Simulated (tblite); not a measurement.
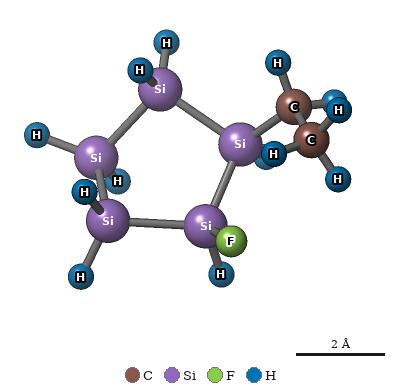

C₂H₁₃FSi₅, before the relaxation. The picture is a ball-and-stick view, seen at a tilt.

Level of theory: GFN2-xTB geometry optimisation, gas phase (tblite).

```xyz
21

C     2.7026   -0.6526    0.9642
C     2.3188    0.1230   -0.2826
Si    0.6046   -0.1705   -0.8547
Si   -0.5361    1.7632   -0.8999
Si   -2.6407    0.9729   -0.9171
Si   -2.5341   -0.3268    0.8981
Si   -0.6265   -1.4343    0.4799
F     0.1714   -1.8987    1.8865
H     1.9975   -0.5113    1.8045
H     3.7022   -0.2810    1.2729
H     2.8007   -1.7459    0.7764
H     2.5017    1.2090   -0.1238
H     3.0012   -0.2406   -1.0726
H     0.6371   -0.7800   -2.1919
H    -0.3755    2.4474    0.4063
H    -0.2268    2.5943   -2.0235
H    -3.6322    2.0368   -0.7995
H    -2.7923    0.1796   -2.1460
H    -2.3898    0.5907    2.0510
H    -3.6738   -1.2112    1.0329
H    -1.0190   -2.6469   -0.2617
```

> Predict the outcome.

The atom that moves furthest after the best rigid fit is H18 (1.75 Å). Largest moves by element: H 1.75 Å, F 1.16 Å, Si 0.59 Å, C 0.52 Å. Near-neighbour distances that change, for instance: Si3–Si7 2.212 → 2.345 Å, Si5–Si6 2.235 → 2.339 Å, Si3–Si4 2.246 → 2.346 Å, Si4–Si5 2.248 → 2.341 Å. Bond angles that change, for instance: Si6–Si7–H21 105.9° → 118.4°, Si3–Si7–H21 108.3° → 118.9°, H15–Si4–H16 113.6° → 103.2°. Among other motions, torsion angles change about Si5–Si6 by about 70°, Si4–Si5 by about 65°, C2–Si3 by about 55°. After 203 geometry steps the energy has fallen by 25.3 kcal/mol. Cost: 3 s on 1 thread of Arm Neoverse V1, with other jobs on the host.

History of the run:

```csv
step,"E − E(0), kcal/mol"
0,0.00
1,-5.49
2,-7.95
3,-9.74
4,-13.23
5,-15.11
6,-16.36
7,-17.38
8,-18.43
9,-19.24
10,-19.73
20,-20.58
30,-21.20
40,-21.88
51,-22.56
61,-22.91
71,-23.28
81,-23.63
91,-23.89
101,-24.06
112,-24.23
122,-24.31
132,-24.42
142,-24.52
152,-24.76
162,-25.05
173,-25.16
183,-25.22
193,-25.25
203,-25.27
```

Final geometry:

```xyz
21

C     3.0847   -0.8979    0.7046
C     2.3234    0.2768    0.1033
Si    0.6780   -0.2514   -0.7157
Si   -0.5543    1.5981   -1.4672
Si   -2.7114    1.4297   -0.5735
Si   -2.8727   -0.6055    0.5678
Si   -0.6923   -1.3962    0.8043
F    -0.2158   -0.8848    2.2820
H     2.5002   -1.3649    1.4947
H     4.0326   -0.5727    1.1317
H     3.2941   -1.6500   -0.0538
H     2.1161    1.0031    0.8914
H     2.9597    0.7849   -0.6246
H     1.0581   -1.1541   -1.8231
H     0.0827    2.8733   -1.1095
H    -0.5993    1.6451   -2.9345
H    -3.0059    2.5595    0.3183
H    -3.7405    1.5482   -1.6147
H    -3.6037   -0.5109    1.8365
H    -3.6522   -1.5790   -0.2121
H    -0.4907   -2.8342    0.9934
```

After the run, drawn alike:

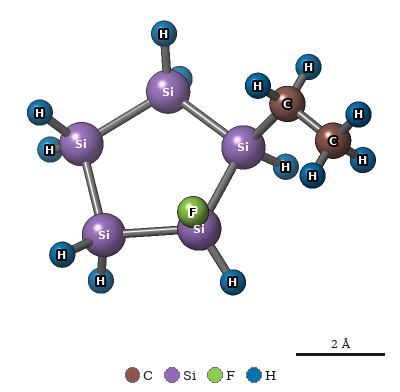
